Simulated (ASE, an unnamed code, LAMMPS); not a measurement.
## Σ7 (111) twist boundary in CsBr (84 atoms): a reference run and its variants

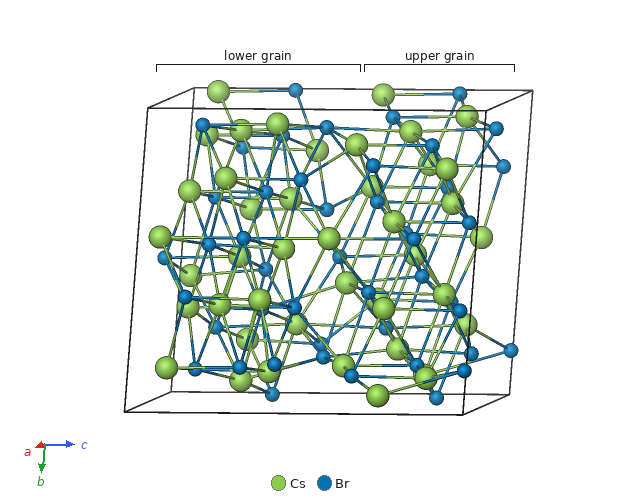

The cell (caesium green, bromine blue). Some periodic images of atoms are drawn too.

The cell holds 84 atoms: 42 Cs and 42 Br. Its edges and angles: a = 16.052 Å, b = 16.052 Å, c = 16.126 Å, α = 90.0°, β = 90.0°, γ = 60.0°. It derives from CsBr (CsCl-type). CsCl-type CsBr (a = 4.29 Å); two grains turned against each other by 81.79 deg about [111]; 1 x 1 coincidence cells, 1 lattice periods a grain, two boundaries a cell, upper grain shifted by [0.246, 0] of the boundary cell and opened by 1.98 Å, no atom removed; minimised with a classical potential (one cell length free). Regions: lower grain, 42 atoms (21 Cs and 21 Br); upper grain, 42 atoms (21 Cs and 21 Br).

Geometry: as in the input.

Reference run: Kohn-Sham DFT, PBE, PAW (set soft_2), plane waves (unnamed code), cutoff 420 eV, Γ point, gaussian smearing of 0.05 eV.

* r.m.s. force component: 0.0933 eV/Å
* SCF cycles: 6
* time: 10 s on 16 threads of Arm Neoverse V2, shared host

**Question.** The same geometry is run again with each of these changes. How far do the results move, and how long does each run take?
- band solver Davidson
- double precision throughout
- exchange-correlation on the plain grid
- looser SCF threshold
- tighter SCF threshold
- more empty bands
- Anderson mixing
- direct minimisation
- support functions low
- support functions medium
- support functions high
- support functions, mixed precision
- support functions, no search for missed states
- memory capped at 3.5 GiB

Each row is set against the plane-wave reference (Kohn-Sham DFT, PBE, PAW (set soft_2), plane waves; r.m.s. force component 0.0933 eV/Å). Energies are set beside the reference only for runs with its functional, potentials and electron count. Times are for 16 threads of Arm Neoverse V2, shared host.

```
                                           run  Δ force, r.m.s. (meV/Å)  share of r.m.s. force (%)  Δ energy (meV/atom)  cycles     time  host memory (GiB)
                                     reference                        -                          -                    -       6     10 s                4.3
                          band solver Davidson                    0.008                     0.0087                    0       9     25 s                4.6
                   double precision throughout                        0                     2.0e-4                    0       6     22 s                3.5
        exchange-correlation on the plain grid                    0.148                      0.159              -0.0411       6    8.9 s                4.1
                          looser SCF threshold                    0.011                      0.012                    0       6    9.2 s                4.3
                         tighter SCF threshold                    0.008                     0.0089                    0       9     12 s                4.3
                              more empty bands                    0.004                     0.0041                    0       6     11 s                4.8
                               Anderson mixing                    0.006                     0.0064                    0       8     10 s                4.3
                           direct minimisation                     0.01                     0.0108                    0       7     72 s                4.9
                         support functions low                    0.114                      0.122               -0.424      11     46 s                5.8
                      support functions medium                    0.108                      0.116               -0.424      13     50 s                5.8
                        support functions high                    0.048                     0.0513               -0.424      18  3.6 min                 12
            support functions, mixed precision                    0.108                      0.116               -0.424      13     50 s                5.2
support functions, no search for missed states                    0.108                      0.116               -0.424      13     48 s                5.4
                      memory capped at 3.5 GiB                    0.008                     0.0088                    0       7     15 s                2.7
```

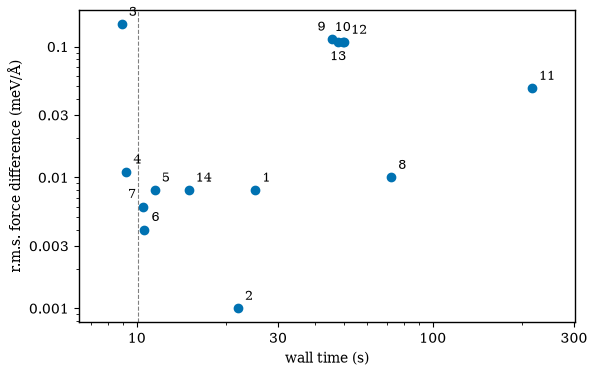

Force difference from the reference against wall time; the dashed line marks the reference's time. Points: 1 band solver Davidson; 2 double precision throughout; 3 exchange-correlation on the plain grid; 4 looser SCF threshold; 5 tighter SCF threshold; 6 more empty bands; 7 Anderson mixing; 8 direct minimisation; 9 support functions low; 10 support functions medium; 11 support functions high; 12 support functions, mixed precision; 13 support functions, no search for missed states; 14 memory capped at 3.5 GiB.

Double precision throughout had no effect here: forces stay within 0.002 meV/Å and the energy within 0.002 meV/atom. Among numerical settings that move the forces the force difference runs from 0.004 meV/Å (more empty bands) to 0.15 meV/Å (exchange-correlation on the plain grid). At 84 atoms the fastest of the runs at a preset level, support functions low, takes 4.6 times the time of plane waves, in 11 SCF cycles against 6. Differences between support functions and plane waves include what basis error the plane-wave run still has. 

[Logs are printed without paths, hosts, clocks, repeated set-up lines and the standing remarks that a program may print on its own settings, such as how far it seeks lower states.]

[Hosts, paths, dates, database ids (printed as entryN), source tags and the programs' standing remarks are cut or masked in the printed files.]
